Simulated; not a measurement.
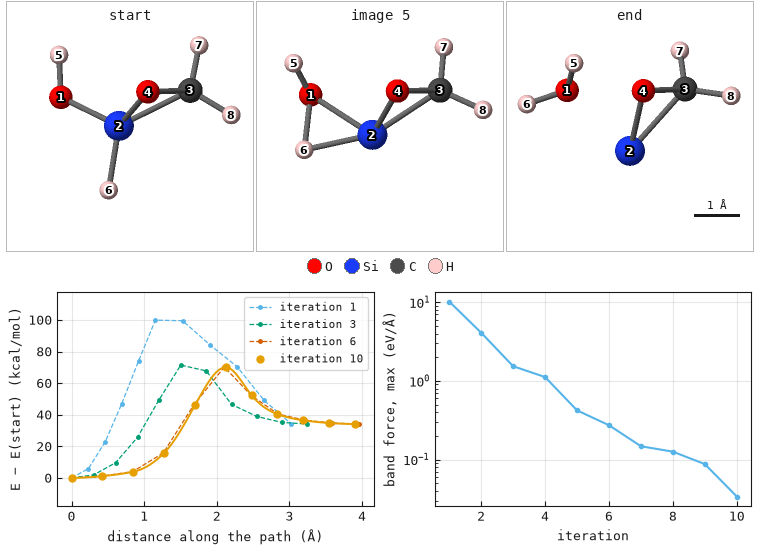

NEB run on CH4O2Si. Images are numbered from 0 (start) to 10 (end). The plot follows the band through its iterations. Style: ball-and-stick. Shown at a tilt.

Theory: RKS PBE0-D4/def2-SVP. Set-up: 9 movable images; climbing image; force threshold 0.05 eV/Å; iteration limit 60; starting path through a guess of the saddle point.

Judge this run.

The result is final at these settings. The band converged in 10 iterations. The largest component of the band force went from 10 to 0.034 eV/Å. The climbing image converged on the top of the path. Its vibrational analysis gives one imaginary mode (1493i cm⁻¹), as a transition state must have. The first iteration put the highest image at 99.9 kcal/mol. The energy climbs by 70.0 kcal/mol to image 5 and then falls by 35.9 kcal/mol, so the end point sits at +34.1 kcal/mol.

Cost: 3.5 min on 1 thread of Intel(R) Xeon(R) Platinum 8488C (Sapphire Rapids), on a shared host, peak memory 0.25 GiB.
